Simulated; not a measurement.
# The band structure of Zr₂CO₂ MXene monolayer

Zr₂CO₂ MXene monolayer, with a = 3.291 Å in the plane. These bands were taken from a PBE calculation by the program (a plane-wave cutoff of 420 eV and 18 × 18 × 1 k-points). Zero is the top of the valence band.

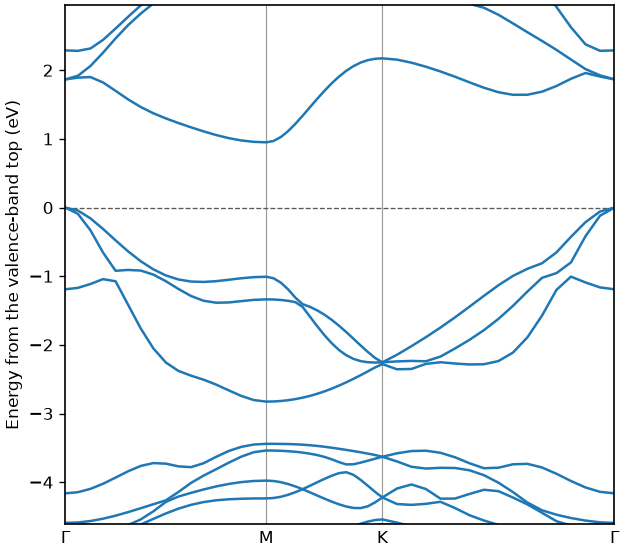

**Where on the path does the valence band peak?** At Γ.

**Where does the lowest empty state lie?** At M.

**Is the gap on this path direct, and how large is it?** Indirect, 0.95 eV; the smallest vertical gap is 1.87 eV.

PBE as a rule gives too small a gap, so the measured one is probably larger.

Measured cost: 8.8 s on 2 threads of Intel Xeon 6975P-C (Granite Rapids), shared host (SCF, bands and DOS, PBE-D3(BJ), Zr2CO2, 5 atoms, k-mesh 18×18×1, cutoff 420 eV).
